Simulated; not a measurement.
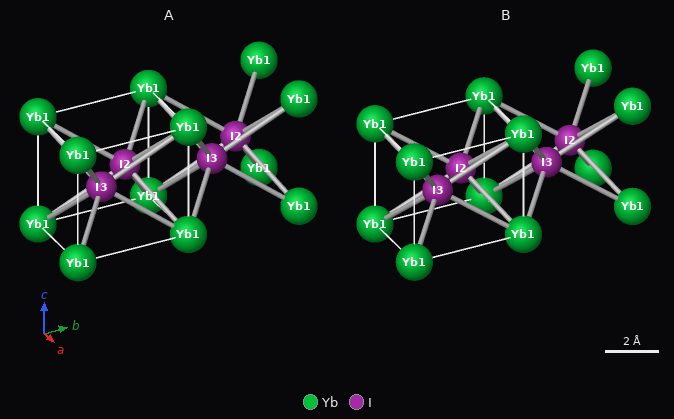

Two geometries of solid YbI$_{2}$ (a generated structure, set up in P6/mmm) (coarse preliminary run), drawn at one scale. One is the start of a relaxation, the other its converged end. The picture is a ball-and-stick view of the cell of the calculation, repeated 1 × 2 × 1 with one cell outlined, seen slightly off an axis.

Method: DFT PBE, scalar-relativistic, plane waves, PAW. Set-up: plane-wave cutoff 420 eV; k-point mesh 3 × 3 × 4; occupations gaussian; smearing width 0.1 eV; no spin polarisation; cell and atoms relaxed; force threshold 0.04 eV/Å; at most 70 steps.

Which one is relaxed?

Answer. Structure B is the relaxed one. The atoms keep their places relative to the cell (all moves are under 0.005 Å). The drawn cell changes as follows: a = b 5.889 → 5.811 Å (−1.3 %), c 4.193 → 3.916 Å (−6.6 %); the volume changes by −9.1 %. Among the contacts that change: Yb1–I2 3.995 → 3.885 Å. Among the angles between lasting bonds that change: Yb1–I3–Yb1 63.3° → 60.5°. The space group stays P6/mmm (No. 191). The energy falls by 32.1 meV per atom in 3 accepted moves (4 points after the start). All forces vanish by symmetry, so only the cell relaxes. The pressure goes from −1.31 to −0.10 GPa. At 1 point the geometry stayed and the basis and grid were re-selected for the new cell (energy shift of 0.7 meV per atom at most each time).

Limits of the set-up: the k-point mesh is coarse for a cell with partly filled bands; 4f states are treated without a Hubbard U.

Time and hardware: the PBE cell relaxation behind this (3 atoms in its input) took 19 s (wall time) on one thread of Arm Neoverse V1, with a peak memory of 0.39 GiB. Command: `dft run input.yaml --threads 1 --pin off --max-ram 2048MiB --backend cpu --events-out ev --progress --plain --runs-dir out`. The host was shared, so the time is rough. The program was a development build.
